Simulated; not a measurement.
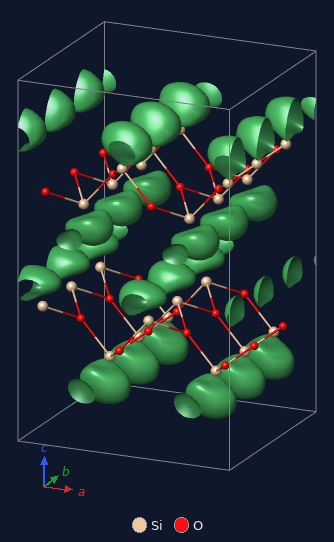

Figure. SiO (slab). Isosurface of the electron localisation function at 0.9 (green), seen at an oblique angle. Only the valence region is drawn (cores and ρ < 0.01 e/Å³ removed). Sticks mark near contacts.

Level of theory: DFT PBE+D3(BJ), scalar-relativistic, plane waves, PAW.

Core electrons are frozen (PAW), and the valence fields are smoothed inside the atomic spheres.

```
CELL_PARAMETERS angstrom
4.43611 0.00000 0.00000
0.00000 2.67503 0.00000
0.00000 0.00000 21.71410
ATOMIC_POSITIONS crystal
Si 0.16802 0.25000 0.30427
Si 0.66802 0.75000 0.20724
O 0.39198 0.75000 0.26989
O 0.89198 0.25000 0.24162
Si 0.91802 0.25000 0.57861
Si 0.41802 0.75000 0.48158
O 0.69406 0.75000 0.54423
O 0.19406 0.25000 0.51596
```

**Identify the bonds, lone pairs and shells in this picture.**

At this value the surface marks out four lobes on Si, pointing away from the bonds (lone pairs), counted in one cell of 8 atoms. Counts are for one cell; the picture repeats the cell along the surface. Along the contacts the grid gives the following. Si–O (1.83 Å): the ELF peaks at about 0.85 between the atoms: a polar covalent bond.

Timing: the PBE+D3(BJ) single point behind this (8 atoms in its input) took 21 s (wall time) on one thread of Arm Neoverse V1, with a peak memory of 0.44 GiB. Command: `dft run input.yaml --threads 1 --pin off --max-ram 3072MiB --backend cpu --events-out ev --progress --plain --runs-dir out`. The host was shared, and the program was a development build.
